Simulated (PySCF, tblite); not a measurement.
# C₅H₁₀GeO₃: geometry, infrared bands and NMR shifts

What infrared bands and NMR shifts should C₅H₁₀GeO₃ (`CO[C@@H]1C[C@@H]1[GeH2][C](=O)O`) show?

Programs: tblite 0.8.0 and PySCF 2.14.0, with density-fitted response routines of our own. Each step states its level of theory. These are calculated values for one molecule in the gas phase, unless marked as measured. Atoms are numbered from 0 throughout.

## (1) The molecule as given

19 atoms, charge 0, multiplicity 1; geometry from: force field or distance geometry start.

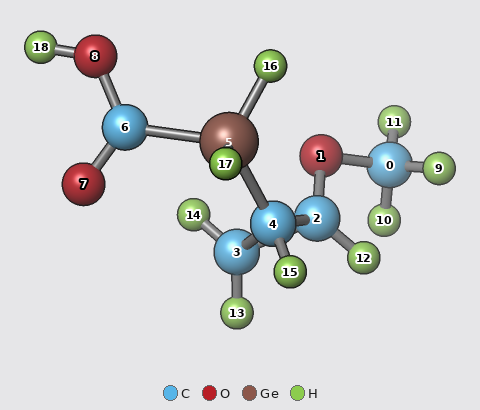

The starting geometry (carbon blue, oxygen red, germanium brown, hydrogen green), atoms numbered; sticks join atoms by distance.

## (2) Relaxing the molecule with GFN2-xTB

What the job is given:

```
{"job": {"kind": "relax", "xc": "GFN2-xTB", "basis": "xTB"}, "charge": 0, "multiplicity": 1}
C      2.848600     1.012800     0.457500
O      1.443000     0.879400     0.242500
C      1.282500    -0.388300    -0.250000
C      0.313800    -0.382100    -1.460200
C      0.028400    -1.178000    -0.185100
Ge    -1.504000    -0.750500     0.863700
C     -2.806200     0.249200    -0.162200
O     -3.036200    -0.087600    -1.358700
O     -3.490400     1.317500     0.387700
H      3.242600     0.274400     1.164400
H      3.325900     0.810500    -0.541300
H      3.114700     2.062100     0.706800
H      2.209000    -0.957400    -0.362500
H      0.741700    -0.895600    -2.341700
H     -0.260300     0.559900    -1.586500
H      0.172100    -2.279200    -0.354500
H     -1.221000     0.007200     2.174300
H     -2.229600    -2.102500     1.214600
H     -4.184400     1.857400    -0.128600
```

The run is started by

```sh
$ OMP_NUM_THREADS=1 python probes_run.py task.json out
```

One launch serves the whole session: the jobs run in the order shown.

Log:

```text
step      E/eV     max force
  0    -812.11191    5.059
  1    -812.52384    4.795
  2    -812.74378    0.879
  3    -812.81549    0.664
  4    -812.89629    0.531
  5    -812.93632    0.640
  6    -812.99257    0.457
  7    -813.01693    0.375
  8    -813.03607    0.385
  9    -813.05137    0.449
 10    -813.06518    0.303
 11    -813.07431    0.229
 12    -813.08279    0.202
 13    -813.09355    0.418
 14    -813.10753    0.540
 15    -813.12216    0.465
 16    -813.13336    0.310
 17    -813.13960    0.157
 18    -813.14388    0.139
 19    -813.14898    0.187
 20    -813.15506    0.260
 21    -813.16221    0.236
 22    -813.17036    0.255
 23    -813.17927    0.278
 24    -813.18811    0.249
 25    -813.19695    0.267
 26    -813.20667    0.263
 27    -813.21799    0.245
 28    -813.23065    0.256
 29    -813.24294    0.310
 30    -813.25361    0.260
 31    -813.26353    0.243
 32    -813.27281    0.216
 33    -813.27986    0.169
 34    -813.28356    0.267
 35    -813.28663    0.182
 36    -813.28934    0.139
 37    -813.29276    0.087
 38    -813.29439    0.087
 39    -813.29675    0.109
 40    -813.29852    0.113
 41    -813.30013    0.075
 42    -813.30116    0.075
 43    -813.30203    0.076
 44    -813.30309    0.091
 45    -813.30451    0.104
 46    -813.30590    0.076
 47    -813.30695    0.074
 48    -813.30788    0.064
 49    -813.30919    0.113
 50    -813.31109    0.144
 51    -813.31323    0.136
 52    -813.31507    0.130
 53    -813.31672    0.105
 54    -813.31871    0.121
 55    -813.32134    0.145
 56    -813.32400    0.122
 57    -813.32524    0.131
 58    -813.32693    0.113
 59    -813.32817    0.102
 60    -813.33294    0.127
 61    -813.33435    0.124
 62    -813.33667    0.140
 63    -813.33831    0.118
 64    -813.34045    0.106
 65    -813.34273    0.100
 66    -813.34430    0.086
 67    -813.34541    0.073
 68    -813.34626    0.077
 69    -813.34769    0.088
 70    -813.34916    0.084
 71    -813.35052    0.070
 72    -813.35157    0.068
 73    -813.35235    0.076
 74    -813.35293    0.051
 75    -813.35344    0.041
 76    -813.35387    0.038
 77    -813.35404    0.035
 78    -813.35438    0.035
 79    -813.35473    0.051
 80    -813.35519    0.059
 81    -813.35563    0.051
 82    -813.35603    0.040
 83    -813.35634    0.048
 84    -813.35668    0.053
 85    -813.35712    0.055
 86    -813.35774    0.059
 87    -813.35857    0.077
 88    -813.35952    0.074
 89    -813.36049    0.094
 90    -813.36139    0.080
 91    -813.36181    0.233
 92    -813.36285    0.077
 93    -813.36377    0.069
 94    -813.36568    0.083
 95    -813.36689    0.088
 96    -813.36837    0.093
 97    -813.36990    0.170
 98    -813.36966    0.373
 99    -813.37172    0.082
100    -813.37236    0.089
101    -813.37347    0.083
102    -813.37424    0.082
103    -813.37565    0.109
104    -813.37687    0.102
105    -813.37787    0.195
106    -813.37890    0.111
107    -813.38053    0.142
108    -813.38254    0.232
109    -813.38510    0.266
110    -813.38757    0.227
111    -813.38954    0.229
112    -813.39112    0.083
113    -813.39169    0.434
114    -813.39380    0.142
115    -813.39586    0.100
116    -813.40161    0.137
117    -813.40355    0.355
118    -813.40544    0.128
119    -813.40735    0.114
120    -813.41046    0.211
121    -813.41236    0.146
122    -813.41546    0.209
123    -813.41791    0.127
124    -813.41997    0.294
125    -813.42172    0.163
126    -813.42484    0.134
127    -813.42775    0.215
128    -813.43003    0.119
129    -813.43198    0.230
130    -813.43368    0.098
131    -813.43468    0.067
132    -813.43530    0.060
133    -813.43575    0.049
134    -813.43610    0.051
135    -813.43637    0.047
136    -813.43668    0.045
137    -813.43704    0.036
138    -813.43740    0.033
139    -813.43769    0.037
140    -813.43792    0.038
141    -813.43820    0.039
142    -813.43858    0.037
143    -813.43904    0.047
144    -813.43959    0.053
145    -813.44024    0.062
146    -813.44106    0.061
147    -813.44206    0.065
148    -813.44313    0.073
149    -813.44402    0.073
150    -813.44467    0.052
151    -813.44514    0.038
152    -813.44543    0.040
153    -813.44557    0.045
154    -813.44568    0.039
155    -813.44579    0.032
156    -813.44590    0.024
157    -813.44602    0.023
158    -813.44611    0.025
159    -813.44619    0.024
160    -813.44627    0.025
161    -813.44634    0.031
162    -813.44640    0.039
163    -813.44645    0.045
164    -813.44651    0.047
165    -813.44659    0.045
166    -813.44673    0.039
167    -813.44693    0.047
168    -813.44720    0.040
169    -813.44753    0.035
170    -813.44790    0.047
171    -813.44836    0.058
172    -813.44899    0.083
173    -813.44984    0.087
174    -813.45082    0.076
175    -813.45175    0.084
176    -813.45227    0.095
177    -813.45213    0.205
178    -813.45299    0.044
179    -813.45322    0.032
180    -813.45378    0.045
181    -813.45423    0.107
182    -813.45468    0.076
183    -813.45521    0.065
184    -813.45565    0.043
185    -813.45558    0.177
186    -813.45623    0.045
187    -813.45649    0.043
188    -813.45719    0.075
189    -813.45755    0.067
190    -813.45849    0.098
191    -813.45937    0.145
192    -813.45965    0.089
193    -813.45960    0.207
194    -813.46050    0.059
195    -813.46077    0.030
196    -813.46121    0.081
197    -813.46142    0.043
198    -813.46160    0.036
199    -813.46185    0.026
200    -813.46203    0.036
201    -813.46226    0.062
202    -813.46249    0.053
203    -813.46271    0.073
204    -813.46289    0.028
205    -813.46307    0.057
206    -813.46327    0.053
207    -813.46349    0.038
208    -813.46367    0.061
209    -813.46383    0.025
210    -813.46391    0.025
211    -813.46396    0.028
212    -813.46402    0.018
213    -813.46408    0.025
214    -813.46414    0.022
215    -813.46416    0.011
216    -813.46417    0.006
```

Along the way: (not every step is listed)

```
step  energy from step 0 (eV)  largest force (eV/Å)
   0                   0.0000                5.0590
   1                  -0.4119                4.7951
   2                  -0.6319                0.8789
   3                  -0.7036                0.6641
   4                  -0.7844                0.5309
   5                  -0.8244                0.6399
   6                  -0.8807                0.4566
   7                  -0.9050                0.3749
   8                  -0.9242                0.3855
  28                  -1.1187                0.2561
  48                  -1.1960                0.0640
  68                  -1.2344                0.0768
  88                  -1.2476                0.0742
 108                  -1.2706                0.2316
 128                  -1.3181                0.1185
 148                  -1.3312                0.0732
 168                  -1.3353                0.0400
 188                  -1.3453                0.0753
 208                  -1.3518                0.0614
 211                  -1.3521                0.0275
 212                  -1.3521                0.0185
 213                  -1.3522                0.0245
 214                  -1.3522                0.0222
 215                  -1.3523                0.0114
 216                  -1.3523                0.0064
```

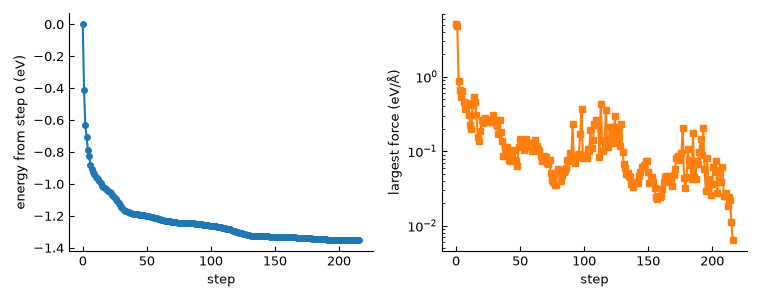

Energy and force, step by step.

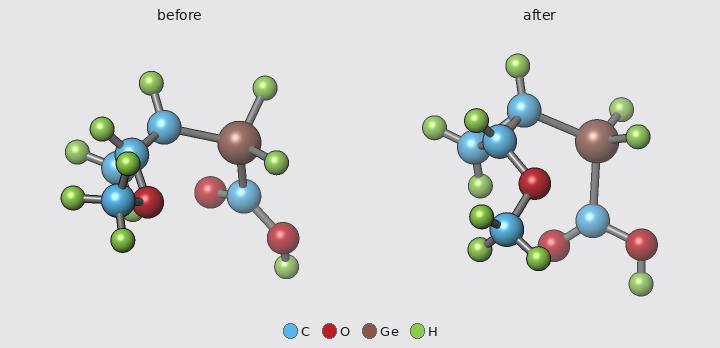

The geometry before (left) and after (right).

Distances of close pairs at the start and the end, largest changes first:

| bond | before (Å) | after (Å) | change (Å) |
| --- | --- | --- | --- |
| C6–O7 | 1.264 | 1.201 | -0.063 |
| Ge5–H17 | 1.574 | 1.513 | -0.061 |
| C4–Ge5 | 1.906 | 1.963 | +0.057 |
| C2–C3 | 1.550 | 1.493 | -0.057 |
| Ge5–C6 | 1.936 | 1.988 | +0.052 |
| C6–O8 | 1.383 | 1.332 | -0.050 |
| O8–H18 | 1.020 | 0.975 | -0.045 |
| Ge5–H16 | 1.540 | 1.496 | -0.044 |

The next job starts from the end point, and lists it.

## (3) Vibrational analysis with GFN2-xTB

What the job is given:

```
{"job": {"kind": "ir", "xc": "GFN2-xTB", "basis": "xTB"}, "charge": 0, "multiplicity": 1}
C      1.757636     1.440441     0.211192
O      1.009123     0.308976     0.591462
C      1.288085    -0.838328    -0.157530
C      0.615108    -1.004255    -1.480110
C      0.103019    -1.737479    -0.267034
Ge    -1.429824    -0.952282     0.674877
C     -1.947025     0.817155    -0.070011
O     -1.763176     1.246606    -1.176560
O     -2.565392     1.521788     0.876657
H      2.831099     1.250582     0.324543
H      1.551282     1.723252    -0.826218
H      1.460081     2.249707     0.875083
H      2.294365    -1.227625    -0.015249
H      1.129461    -1.572636    -2.241380
H      0.032831    -0.176005    -1.854351
H      0.262288    -2.805903    -0.223962
H     -1.178762    -0.769567     2.138204
H     -2.629292    -1.865657     0.553007
H     -2.830710     2.400481     0.547486
```

Log:

```text
mode    cm-1     km/mol
  1      22.4      2.36
  2      42.1      1.98
  3      90.9      1.55
  4     110.7      0.61
  5     128.4      7.40
  6     175.7      2.13
  7     217.7      2.83
  8     241.8      3.29
  9     294.9     11.66
 10     337.4     15.27
 11     375.9     37.78
 12     426.4     18.16
 13     472.6      8.88
 14     504.0     50.61
 15     602.4     45.58
 16     624.9    192.52
 17     650.2     14.11
 18     687.2    140.62
 19     707.5    133.00
 20     832.5    191.31
 21     844.5     16.58
 22     870.4      2.44
 23     971.9     18.29
 24    1006.3     34.71
 25    1015.6      7.23
 26    1054.1     14.60
 27    1061.3      1.23
 28    1074.0     20.81
 29    1117.0    238.58
 30    1124.3     50.44
 31    1136.3     10.37
 32    1169.2     13.48
 33    1198.1     31.63
 34    1207.0     11.40
 35    1254.2      6.41
 36    1362.2     31.71
 37    1402.3      0.14
 38    1450.5     13.70
 39    1467.5      4.83
 40    1483.3      4.93
 41    1762.0    367.34
 42    1921.5    342.67
 43    2042.9    376.76
 44    2921.3     45.28
 45    2942.0     34.96
 46    2962.4     68.40
 47    3029.1     14.96
 48    3043.8     34.63
 49    3075.1     34.05
 50    3101.8     10.06
 51    3342.9     10.27
```

The strongest bands and the atoms that carry them (share of the mass-weighted mode):

```csv
cm⁻¹,km/mol,atoms
625,192.5,"H16 36 %, C6 17 %, O7 15 %, H18 11 %"
687,140.6,"H17 43 %, H16 11 %"
708,133.0,"H18 54 %, C6 24 %, O8 12 %"
832,191.3,"H16 50 %, H17 47 %"
1117,238.6,"O8 46 %, C6 27 %, H18 18 %"
1762,367.3,"C6 60 %, O7 38 %"
1922,342.7,H17 93 %
2043,376.8,H16 93 %
```

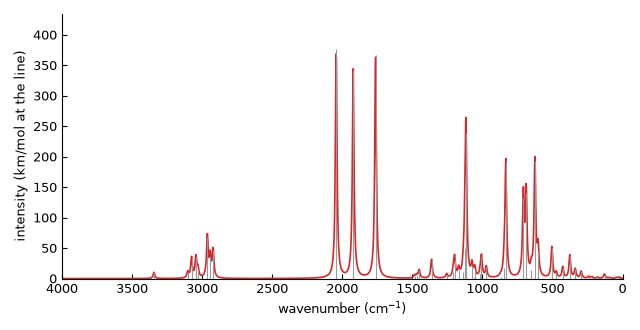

The infrared spectrum from these modes, unscaled. Lines are broadened to a width of 14 cm⁻¹ (Lorentzian).

## (4) Shielding tensors: PBE0/pcSseg-1

Settings changed since step 3:

```diff
@@ -1,2 +1,2 @@
-{"job": {"kind": "ir", "xc": "GFN2-xTB", "basis": "xTB"}, "charge": 0, "multiplicity": 1}
+{"job": {"kind": "nmr", "xc": "PBE0", "basis": "pcSseg-1"}, "charge": 0, "multiplicity": 1}
 C      1.757636     1.440441     0.211192
```

Level: GIAO PBE0/pcSseg-1 NMR shielding, non-relativistic, gas phase.

Log:

```text
coarse grid: 73576 points
cycle   1  E = -2497.9635936458  dE =  8.338e-01  |g| = 1.304e+00  |ddm| = 4.019e+00
cycle   2  E = -2497.5578549016  dE =  4.057e-01  |g| = 1.944e+00  |ddm| = 1.923e+00
cycle   3  E = -2498.1541244572  dE = -5.963e-01  |g| = 4.405e-01  |ddm| = 1.415e+00
cycle   4  E = -2498.1864189470  dE = -3.229e-02  |g| = 1.277e-01  |ddm| = 3.008e-01
cycle   5  E = -2498.1889076712  dE = -2.489e-03  |g| = 3.656e-02  |ddm| = 8.431e-02
cycle   6  E = -2498.1891115007  dE = -2.038e-04  |g| = 9.055e-03  |ddm| = 2.524e-02
cycle   7  E = -2498.1891251192  dE = -1.362e-05  |g| = 1.714e-03  |ddm| = 8.230e-03
cycle   8  E = -2498.1891256561  dE = -5.369e-07  |g| = 8.139e-04  |ddm| = 2.174e-03
final grid: 156424 points
cycle   9  E = -2498.1891264537  dE =  9.271e-08  |g| = 1.294e-03  |ddm| = 2.693e-03
cycle  10  E = -2498.1891258946  dE =  5.590e-07  |g| = 2.171e-03  |ddm| = 2.569e-03
cycle  11  E = -2498.1891267686  dE = -8.740e-07  |g| = 2.182e-04  |ddm| = 1.553e-03
cycle  12  E = -2498.1891267774  dE = -8.787e-09  |g| = 2.900e-05  |ddm| = 1.460e-04
cycle  13  E = -2498.1891267775  dE = -1.410e-10  |g| = 7.029e-06  |ddm| = 2.326e-05
converged SCF energy = -2498.1891267775

GIAO shielding tensors (ppm)
atom      isotropic    diamagn.    paramagn.     s11        s22        s33       span
  0 C      128.003     244.786    -116.782     98.451    100.592    184.966     86.515
  1 O      288.349     400.467    -112.118    229.975    287.641    347.431    117.456
  2 C      129.531     247.050    -117.519     85.167    100.280    203.146    117.978
  3 C      179.381     254.300     -74.919    148.275    173.842    216.027     67.751
  4 C      180.222     258.908     -78.685    147.387    171.295    221.985     74.598
  5 Ge    1544.060    2752.493   -1208.433   1439.065   1560.268   1632.847    193.782
  6 C        2.260     254.063    -251.803   -102.098     31.514     77.364    179.462
  7 O     -147.172     404.245    -551.417   -448.717   -224.183    231.385    680.102
  8 O       98.951     391.500    -292.549    -70.553    127.763    239.642    310.196
  9 H       28.335      28.797      -0.462     24.184     25.294     35.526     11.342
 10 H       28.399      30.786      -2.387     24.289     26.774     34.134      9.845
 11 H       28.211      30.150      -1.939     23.879     25.583     35.173     11.294
 12 H       28.428      31.523      -3.095     22.459     26.489     36.336     13.877
 13 H       31.300      31.361      -0.061     25.238     26.228     42.435     17.197
 14 H       29.720      32.627      -2.907     22.583     28.589     37.986     15.403
 15 H       31.204      32.677      -1.473     23.755     26.910     42.947     19.192
 16 H       27.382      29.046      -1.664     20.951     22.513     38.684     17.733
 17 H       27.478      27.684      -0.207     21.001     22.130     39.302     18.301
 18 H       25.250      29.955      -4.705     18.019     23.343     34.387     16.368
```

Wall time 76 s (1 thread of Arm Neoverse V1, shared host); peak memory 1.1 GiB.

The references, computed at this level on geometries of the same kind, shield at (ppm): ¹H TMS 31.72, ¹³C TMS 186.9, ¹⁷O H2O 336.1, ⁷³Ge GeMe4 1331. Their shielding less the atom's gives the shift. The references are single molecules in the gas phase, so shifts against H2O, NH3, PH3, H3PO4 or CFCl3 are not on the usual liquid scales and can be off by tens of ppm. Atoms listed in one row are averaged.

```
       atoms                               environment  σ (ppm)  δ (ppm)
          C6                           carbonyl carbon      2.3    184.7
          C0                 methyl carbon bonded to O    128.0     58.9
          C2                three-membered-ring carbon    129.5     57.4
          C3                three-membered-ring carbon    179.4      7.5
          C4                three-membered-ring carbon    180.2      6.7
         H18       hydrogen on an acid hydroxyl oxygen    25.25     6.47
         H16     hydrogen on a germanium bonded to 2 C    27.38     4.33
         H17     hydrogen on a germanium bonded to 2 C    27.48     4.24
H9, H10, H11   hydrogen on a methyl carbon bonded to O    28.32     3.40
         H12  hydrogen on a three-membered-ring carbon    28.43     3.29
         H14  hydrogen on a three-membered-ring carbon    29.72     2.00
         H15  hydrogen on a three-membered-ring carbon    31.20     0.51
         H13  hydrogen on a three-membered-ring carbon    31.30     0.42
          O7                           carbonyl oxygen   -147.2    483.3
          O8                      acid hydroxyl oxygen     99.0    237.1
          O1                              ether oxygen    288.3     47.7
         Ge5              germanium bonded to 2 C, 2 H     1544     -213
```

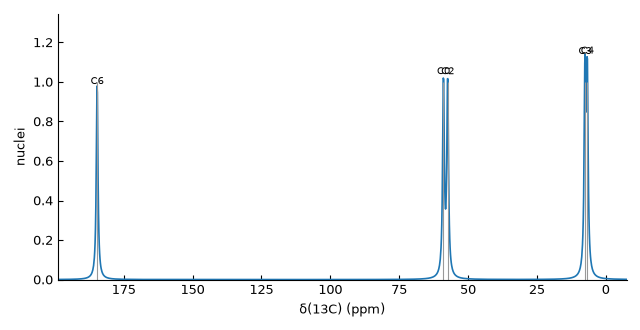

¹³C lines at the computed shifts, without couplings. Lines are broadened to a width of 0.71 ppm (Lorentzian).

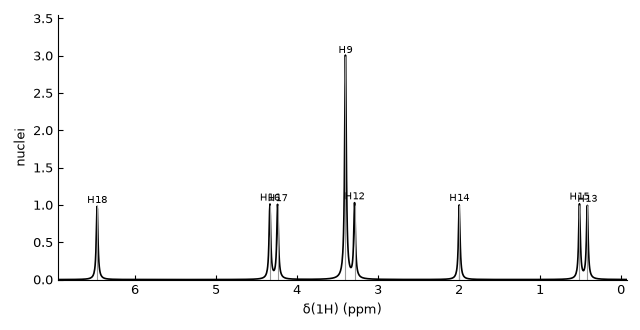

¹H lines at the computed shifts, without couplings. Lines are broadened to a width of 0.02 ppm (Lorentzian).

Charges from the same density, by scheme (e):

```csv
atoms,Mulliken,IAO,Hirshfeld,ESP fit
C0,-0.01,-0.20,-0.04,-0.30
O1,-0.52,-0.38,-0.11,-0.21
C2,0.09,0.06,0.02,-0.01
C3,-0.15,-0.31,-0.10,-0.35
C4,-0.53,-0.39,-0.13,-0.24
Ge5,0.60,0.61,0.32,0.23
C6,0.22,0.32,0.13,0.60
O7,-0.41,-0.45,-0.26,-0.51
O8,-0.36,-0.47,-0.17,-0.59
```

IAO charges:

C0 -0.20; O1 -0.38; C2 0.06; C3 -0.31; C4 -0.39; Ge5 0.61; C6 0.32; O7 -0.45; O8 -0.47; H9 0.13; H10 0.13; H11 0.16; H12 0.13; H13 0.15; H14 0.17; H15 0.16; H16 -0.08; H17 -0.10; H18 0.36

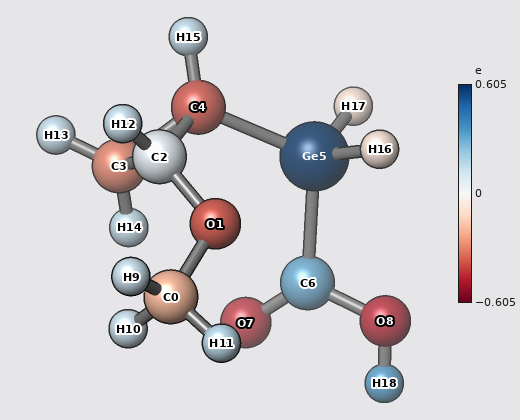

IAO charges, as colours on the atoms.

Mayer bond orders: C0–O1 0.91, O1–C2 0.92, C2–C3 0.96, C3–C4 0.91, C4–Ge5 0.86, Ge5–C6 0.73, C6–O7 1.87, C6–O8 1.11, C4–C2 0.91.

Ring of atoms C2, C3, C4: NICS(0) -41.5, NICS(1) -8.5, NICS(1)zz -21.9 ppm (means of both faces).

The two faces differ (NICS(1)zz -18.2 and -25.6 ppm).

In rings of three or four atoms NICS is ruled by the nearby σ bonds, so it says little on aromaticity.

Orbitals, density, ELF and potential are computed afterwards from the orbital file.

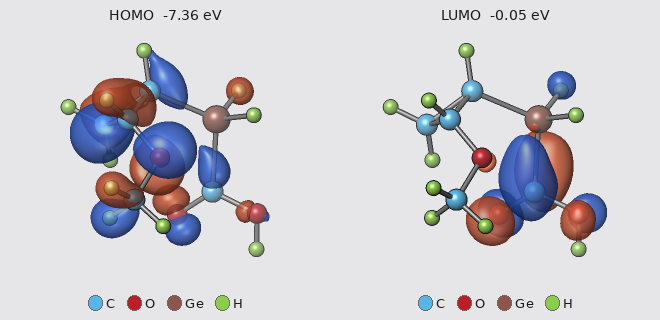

PBE0/pcSseg-1 orbitals near the gap, drawn at the value that encloses 70 % of each; the two colours are the two signs.

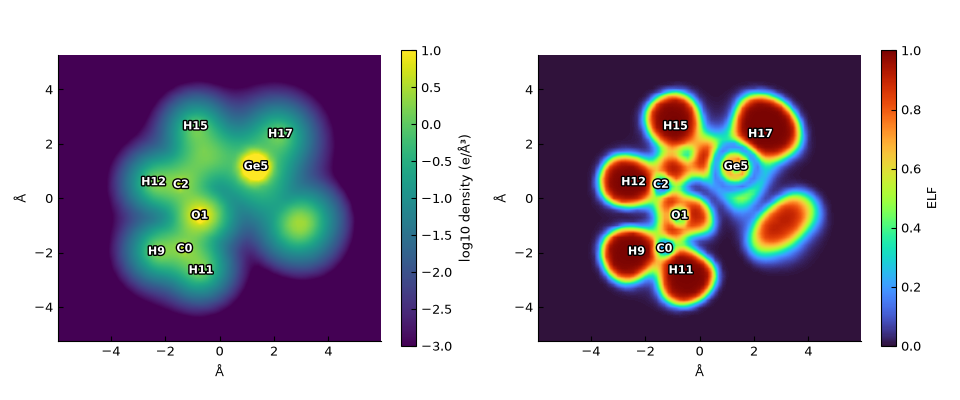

Density (left) and ELF (right) in a plane through or near 9 of the atoms.

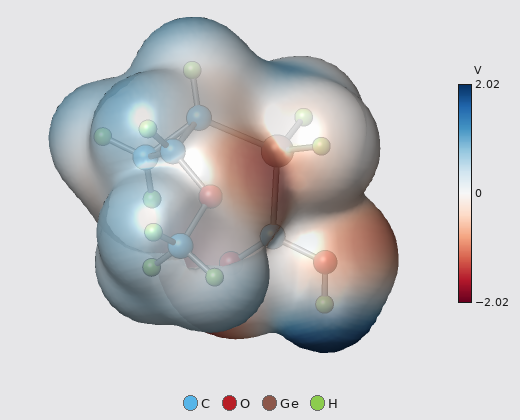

The potential that a unit positive charge feels on the 0.002 e/bohr³ surface, from -1.46 V near O7 to 2.02 V near H18.

## (5) What came out

| quantity | value |
| --- | --- |
| strongest single infrared mode (GFN2-xTB) | 2043 cm⁻¹, 377 km/mol |
| zero-point energy (GFN2-xTB) | 87.1 kcal/mol |
| ¹³C shifts against TMS (PBE0/pcSseg-1) | 184.7, 58.9, 57.4, 7.5, 6.7 ppm |
| ¹H shifts against TMS (PBE0/pcSseg-1, means over atoms taken as alike) | 6.47, 4.33, 4.24, 3.40, 3.29, 2.00, 0.51, 0.42 ppm |
| ¹⁷O shifts against H2O (PBE0/pcSseg-1) | 483.3, 237.1, 47.7 ppm |
| ⁷³Ge shifts against GeMe4 (PBE0/pcSseg-1) | -213 ppm |
| surface potential, least and greatest | -1.46 V and 2.02 V |

What this shows: The optimisation took 216 steps and gained 1.352 eV; among the close pairs (by a distance rule), C6–O7 changed most, from 1.264 to 1.201 Å. All 51 modes are real, so the xTB geometry is a minimum. The strongest single mode, at 2043 cm⁻¹, moves mainly H16. Unscaled tight-binding wavenumbers are off by several per cent, some by more. Its intensities can rank the bands wrongly. At PBE0/pcSseg-1: The widest tensor belongs to O7: span 680 ppm, with a paramagnetic part of -551 ppm. Spin-orbit coupling is left out, which matters for shieldings and couplings at and beside the heavy atoms.
